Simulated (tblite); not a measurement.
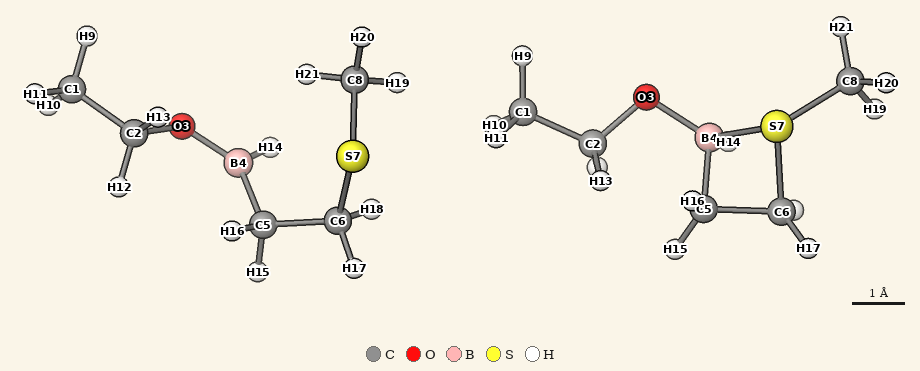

Two geometries of C$_{5}$H$_{13}$BOS, drawn at one scale. One is the start of a relaxation, the other its converged end. The picture is a ball-and-stick view, seen face on.

Computed with GFN2-xTB geometry optimisation, gas phase (tblite). 

**Which geometry has the lower energy?**

The left one is the relaxed one. The largest move after the best rigid fit is that of H21, 1.73 Å. By element the largest moves are H 1.73 Å, S 1.14 Å, O 0.90 Å, B 0.89 Å, C 0.72 Å. Near-neighbour distances that change, for instance: B4–S7 1.845 → 3.471 Å, C5–S7 2.224 → 2.799 Å, B4–C6 2.111 → 2.635 Å, O3–B4 1.474 → 1.325 Å. Bonds break: B4–S7 (1.84 → 3.47 Å). Bond angles that change, for instance: C5–C6–S7 83.3° → 112.9°, B4–C5–C6 85.2° → 114.7°, C2–O3–B4 105.8° → 126.5°. Groups turn about S7–C8 by about 85°, C6–S7 by about 80°, C1–C2 by about 60°. After 235 geometry steps the energy has fallen by 2.704 eV.

Cost: the GFN2-xTB geometry optimisation behind this (21 atoms in its input) took 1.8 s of wall time on one thread of Arm Neoverse V1, with a peak memory of 0.18 GiB. The host was shared, so the time is rough.
